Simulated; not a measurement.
# C₂H₅FOSi (charge −1): single-point calculation

The run: single-point calculation of C₂H₅FOSi, charge −1, multiplicity 2. Method and program: UKS r2SCAN-d3bjatm/STO-3G.

The geometry comes from this level: PBE0-D4/def2-TZVP.

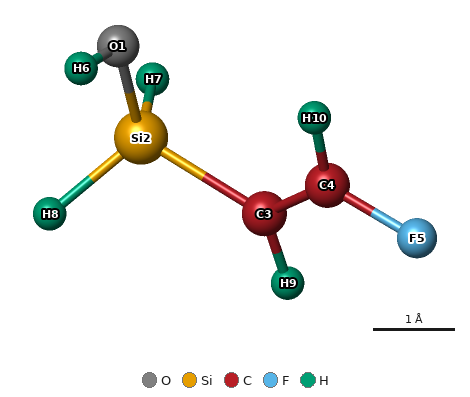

Fig. 1: The structure as given in the input (ball-and-stick view, seen at a tilt; atoms are numbered from 1 in the order of the input). Bond lengths as drawn: C–C 1.32 Å, C–F 1.34 Å, C–H 1.09 Å, C–Si 1.85 Å, H–O 0.96 Å, H–Si 1.48 to 1.49 Å and O–Si 1.65 Å.

The input
```yaml
crystal:
  periodic: [false, false, false]
  atoms:
    - {symbol: O, position_ang: [-1.738222, -0.745223, -0.208547]}
    - {symbol: Si, position_ang: [-0.588902, -0.441140, 0.935283]}
    - {symbol: C, position_ang: [0.918222, 0.308649, 0.167558]}
    - {symbol: C, position_ang: [1.035949, 0.409969, -1.145068]}
    - {symbol: F, position_ang: [2.107413, 0.945573, -1.738136]}
    - {symbol: H, position_ang: [-2.316316, -0.022338, -0.453886]}
    - {symbol: H, position_ang: [-0.265949, -1.746810, 1.558970]}
    - {symbol: H, position_ang: [-1.109799, 0.484813, 1.979828]}
    - {symbol: H, position_ang: [1.738417, 0.677025, 0.779700]}
    - {symbol: H, position_ang: [0.302289, 0.078384, -1.872902]}
basis:
  gaussian: {orbitals: STO-3G}
total_charge: -1
magnetization: {spin_polarized: true, initial_magnetization: 1}
hamiltonian: {xc: {name: r2SCAN}, dispersion: d3bjatm}
charge: 1
output: {forces: true}
```

Machine: 4 threads of Arm Neoverse V2, 23 GiB of memory available, shared host.

Command:
```bash
dft run in.yaml --threads 4 --pin off --events-out ev --progress --plain --max-ram 10444MiB
```

What the program printed
```
Error: YAML parse error: error: line 19 column 1: unknown field `charge`, expected one of crystal, accuracy, basis, kpoints, hamiltonian, magnetization, projection, total_charge, correlation, batch, efield, external_charges, scf, relax, neb, saddle, md, ramp, phonons, dielectric, real_time, elastic, magnetic_configurations, gw, evaluate, workflow, output, checkpoint, execution
  --> <input>:19:1
   |
17 | magnetization: {spin_polarized: true, initial_magnetization: 1}
18 | hamiltonian: {xc: {name: r2SCAN}, dispersion: d3bjatm}
19 | charge: 1
   | ^ unknown field `charge`, expected one of crystal, accuracy, basis, kpoints, hamiltonian, magnetization, projection, total_charge, correlation, batch, efield, external_charges, scf, relax, neb, saddle, md, ramp, phonons, dielectric, real_time, elastic, magnetic_configurations, gw, evaluate, workflow, output, checkpoint, execution
20 | output: {forces: true}
   |
```

What the run reported

```tsv
quantity	value
outcome	refused by the program
```

Diagnosis

A setting was made wrong on purpose: key. The program refused the input: “YAML parse error: error: line 19 column 1: unknown field `charge`, expected one of crystal, accuracy, basis, kpoints, hamiltonian, magnetization, projection, total_charge, correlation, batch, efield, external_charges, scf, relax, neb, saddle, md, ramp, phonons, dielectric, real_time, elastic, magnetic_configurations, …”

Time and hardware: the run behind this (10 atoms in its input) lasted 0.05 s of wall time on 4 threads of Arm Neoverse V2. The machine was shared with other jobs. The program was a development build.
